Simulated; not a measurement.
```sh
dft run in.yaml --threads 2 --pin off --events-out ev --progress --plain --max-ram 4352MiB
```

```yaml
crystal:
  periodic: [false, false, false]
  atoms:
    - {symbol: B, position_ang: [-0.903064, 0.870022, 0.617451]}
    - {symbol: C, position_ang: [-0.271624, -0.154811, -0.161367]}
    - {symbol: C, position_ang: [1.043029, -0.324717, -0.148901]}
    - {symbol: H, position_ang: [-1.394814, 1.717523, 1.265065]}
    - {symbol: H, position_ang: [-0.831585, -0.855090, -0.809552]}
basis:
  gaussian: {orbitals: def2-TZVPP}
total_charge: 1
hamiltonian: {xc: pbe, dispersion: d4}
```

What structure does this define?

It has 5 atoms: 2 carbon, 2 hydrogen and 1 boron (C2H2B(+)). The point group is Cs. All atoms lie on one plane. Coordination: 1 B linear; 1 C trigonal planar.

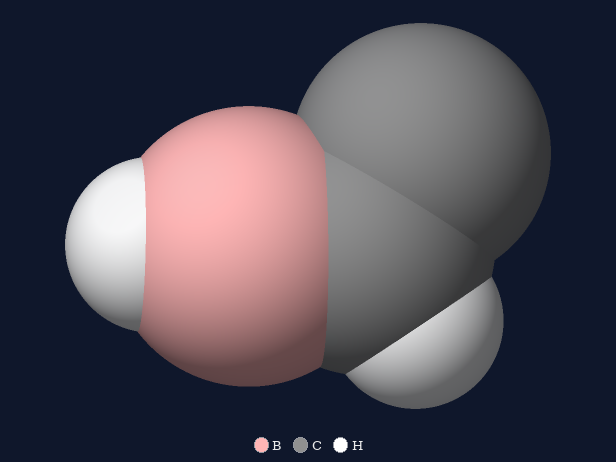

Time and hardware: the PBE-D4/def2-TZVPP run behind this (5 atoms in its input) took 0.9 s of wall time on 2 threads of Intel Xeon Platinum 8175M. The host was shared with other jobs. The program was a development build.
